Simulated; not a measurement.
**Ga···C10H15 (GaCp*): density, localisation and related maps**

```yaml
atoms:
  - { symbol: Ga, position_ang: [-0.0101, -0.0064, -2.0957] }
  - { symbol: C, position_ang: [-2.0618, -1.7773, 0.0976] }
  - { symbol: C, position_ang: [-0.9269, -0.7985, 0.0129] }
  - { symbol: C, position_ang: [0.4736, -1.1287, 0.0081] }
  - { symbol: C, position_ang: [1.0502, -2.5125, 0.0852] }
  - { symbol: C, position_ang: [1.2200, 0.1013, 0.0002] }
  - { symbol: C, position_ang: [2.7141, 0.2296, 0.0684] }
  - { symbol: C, position_ang: [0.2807, 1.1915, 0.0012] }
  - { symbol: C, position_ang: [0.6283, 2.6502, 0.0709] }
  - { symbol: C, position_ang: [-1.0462, 0.6353, 0.0100] }
  - { symbol: C, position_ang: [-2.3287, 1.4113, 0.0893] }
  - { symbol: H, position_ang: [-2.3188, -2.0070, 1.1555] }
  - { symbol: H, position_ang: [-1.8153, -2.7412, -0.3907] }
  - { symbol: H, position_ang: [-2.9824, -1.3871, -0.3805] }
  - { symbol: H, position_ang: [2.0595, -2.5661, -0.3690] }
  - { symbol: H, position_ang: [0.4126, -3.2574, -0.4317] }
  - { symbol: H, position_ang: [1.1508, -2.8499, 1.1405] }
  - { symbol: H, position_ang: [3.0760, 1.1411, -0.4478] }
  - { symbol: H, position_ang: [3.0664, 0.2932, 1.1218] }
  - { symbol: H, position_ang: [3.2261, -0.6389, -0.3915] }
  - { symbol: H, position_ang: [1.5840, 2.8738, -0.4439] }
  - { symbol: H, position_ang: [0.7418, 2.9885, 1.1247] }
  - { symbol: H, position_ang: [-0.1545, 3.2852, -0.3896] }
  - { symbol: H, position_ang: [-2.2360, 2.4130, -0.3753] }
  - { symbol: H, position_ang: [-2.6395, 1.5711, 1.1455] }
  - { symbol: H, position_ang: [-3.1636, 0.8860, -0.4162] }
```

Geometry: PBE-D4/def2-SVP.

All numbers below come from RKS PBE0-D4/def2-TZVP.

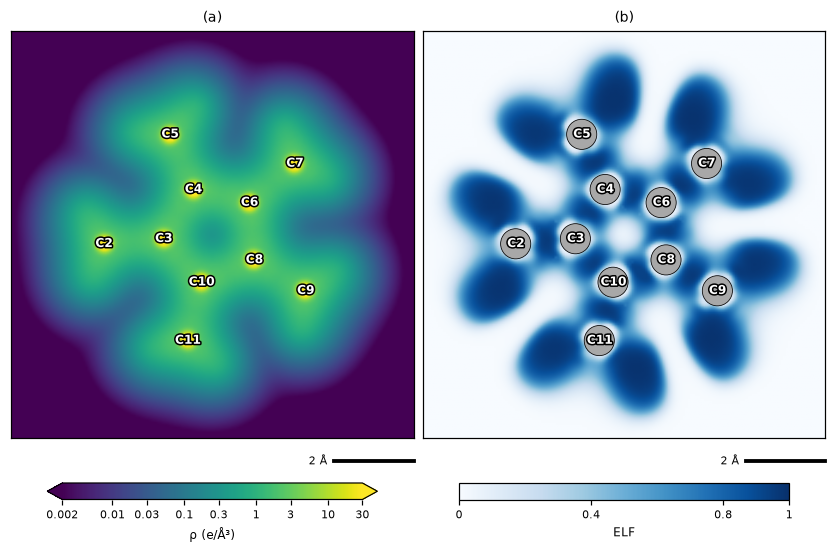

Figure 1. (a) electron density; (b) ELF on the plane of atoms C6, C8 and C10. Grey discs cover the atomic cores in the ELF map.

Q: What do the fields say about this system?

A:
- The plane passes through C nuclei.
- C–C (1.44 Å): the density is about 1.9 e/Å³ at the midpoint; the ELF peaks at about 0.95 between the atoms (a covalent bond).
- C–C (1.50 Å): ρ at the midpoint is about 1.7 e/Å³; the ELF peaks at about 0.95 between the atoms; a covalent bond.

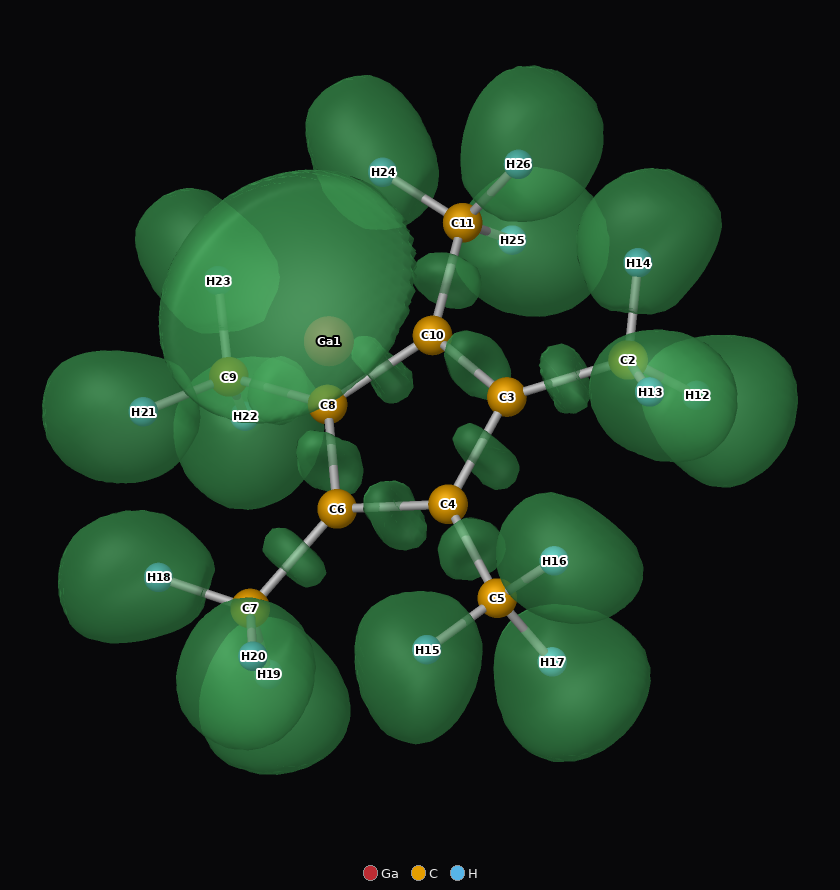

Figure 2. Isosurface of the electron localisation function at 0.85 (green), seen at a tilt. Only the valence region is drawn (cores and ρ < 0.01 e/Å³ removed).

Q: What do the ELF domains correspond to?

A: The ELF exceeds this value in ten regions between bonded C–C atoms (shared pairs), 15 regions around hydrogen nuclei and one lobe on Ga, pointing away from the bonds (lone pairs). Along the contacts the grid gives the following. C3···Ga1 (2.43 Å): the ELF peaks at about 0.70 in the valence shell of C, 0.7 Å from its nucleus, and is about 0.25 at the midpoint.

The PBE0-D4/def2-TZVP single point behind this (26 atoms in its input) took 24 s of wall time on 4 threads of Arm Neoverse V2. The command was `dft run in.yaml --threads 4 --pin off --events-out ev --progress --plain --max-ram 6963MiB`. The host was shared with other jobs. The program was a development build.
